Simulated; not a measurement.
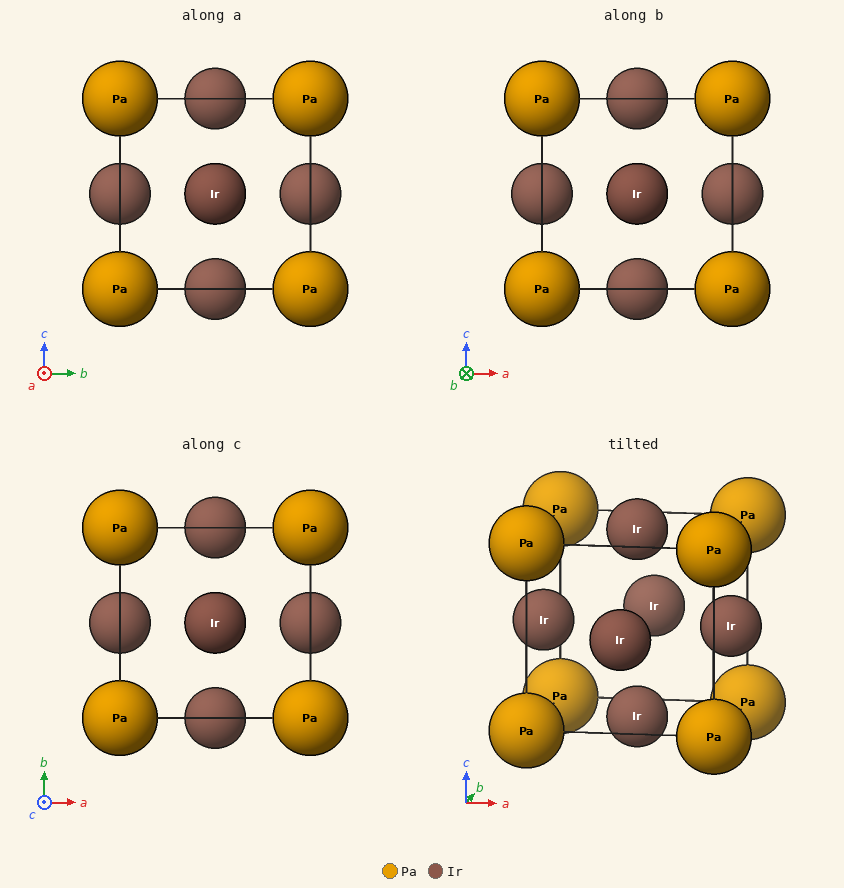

Structure drawing (spheres-only), viewed along the a axis, along the b axis, along the c axis and slightly off an axis. Lines trace the edges of the conventional unit cell.

Lattice parameters: a = 4.0357 Å, b = 4.0357 Å, c = 4.0357 Å, α = 90.000°, β = 90.000°, γ = 90.000°.

> Give the atomic positions as a CIF with its space group and independent sites.

```cif
data_structure
_symmetry_space_group_name_H-M 'P m -3 m'
_symmetry_Int_Tables_number 221
_cell_length_a 4.0357
_cell_length_b 4.0357
_cell_length_c 4.0357
_cell_angle_alpha 90.000
_cell_angle_beta 90.000
_cell_angle_gamma 90.000
_cell_volume 65.73
loop_
_atom_site_label
_atom_site_type_symbol
_atom_site_symmetry_multiplicity
_atom_site_Wyckoff_symbol
_atom_site_fract_x
_atom_site_fract_y
_atom_site_fract_z
_atom_site_occupancy
Pa1 Pa 1 a 0.0000 0.0000 0.0000 1
Ir1 Ir 3 c 0.0000 0.5000 0.5000 1
```

Provenance: a structure type known for this compound. The cell was then strained or its atoms displaced on purpose. It was run through an electronic-structure code as a DFT input.

Run time: a run of the PBEsol single point behind this (4 atoms in its input) took 4 s (wall time) on 4 threads of Intel Xeon 6975P-C (Granite Rapids), with a peak memory of 0.61 GiB. The host was shared, so the time is rough. The program was a development build.
